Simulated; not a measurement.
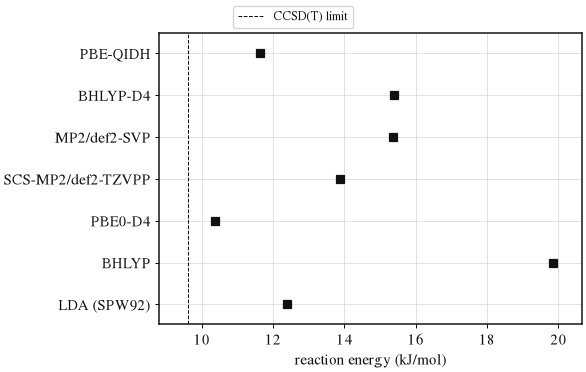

Electronic reaction energy of CH₃ClOSi (Cl[SiH]1CO1) + HI (I) → CH₃IOSi (I[SiH]1CO1) + HCl (Cl) (SMILES in brackets) at several levels (functionals in def2-TZVPP unless a basis is named), isolated molecules at PBE0-D4 triple-zeta geometries, minima by their frequencies, no zero-point or thermal terms. The line is frozen-core CCSD(T) at the basis limit (MP2 extrapolated from triple and quadruple zeta, plus CCSD(T) less MP2 in a smaller set). PBE-QIDH holds a correlation term that converges slowly with the basis, so part of the distance to the limit is basis error. No dispersion term is added to PBE-QIDH and BHLYP. The distance of MP2/def2-SVP and SCS-MP2/def2-TZVPP to the limit includes basis error. Core potentials past Kr. The limit lies 5.3 kJ/mol from CCSD(T)/def2-TZVPP, so the line itself is uncertain by a part of that.

What range do the values span, the line included?

Answer. From 9.6 kJ/mol (CCSD(T) limit) to 19.9 kJ/mol (BHLYP).

Give the values.

Answer.
| level | kJ/mol | less CCSD(T) limit |
| --- | --- | --- |
| PBE-QIDH | 11.6 | 2.0 |
| BHLYP-D4 | 15.4 | 5.8 |
| MP2/def2-SVP | 15.4 | 5.7 |
| SCS-MP2/def2-TZVPP | 13.9 | 4.3 |
| PBE0-D4 | 10.4 | 0.7 |
| BHLYP | 19.9 | 10.2 |
| LDA (SPW92) | 12.4 | 2.8 |
| CCSD(T) limit | 9.6 | 0.0 |

Note: outer-core shells are correlated without core-valence functions, which makes the correlated values less sure; spin-orbit coupling is left out, and with I it can shift these values.
